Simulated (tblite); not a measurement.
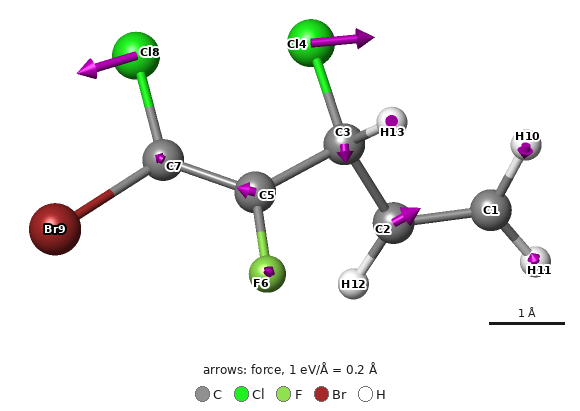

Starting geometry of C5H4BrCl2F with the computed forces as purple arrows. Style: ball-and-stick. Shown at a tilt.

All numbers below come from tblite 0.8.0, GFN2-xTB geometry optimisation, gas phase. 

### What follows when this structure is relaxed?

It isn't relaxed: the largest force vector, on Cl8, is 4.43 eV/Å. The final displacements have little in common with the starting forces (cosine between the two patterns 0.09). Over 113 geometry steps the energy falls by 135.2 kJ/mol. The atom that moves furthest after the best rigid fit is Cl8 (1.49 Å). By element the largest moves are Cl 1.49 Å, H 1.20 Å, F 1.10 Å, C 0.44 Å, Br 0.25 Å. Among the contacts that change: Cl4–Cl8 2.403 → 3.261 Å, C7–Cl8 1.750 → 1.709 Å, C3–Cl4 1.774 → 1.812 Å, C1–H10 1.110 → 1.077 Å. Bond angles that change, for instance: C1–C2–C3 114.4° → 122.9°, C2–C3–C5 105.6° → 113.2°, Cl4–C3–H13 113.2° → 106.0°. Among other motions, groups turn about C3–C5 by about 55°, C2–C3 by about 30°. The run took 1 s on 1 thread of Arm Neoverse V2 (shared host).
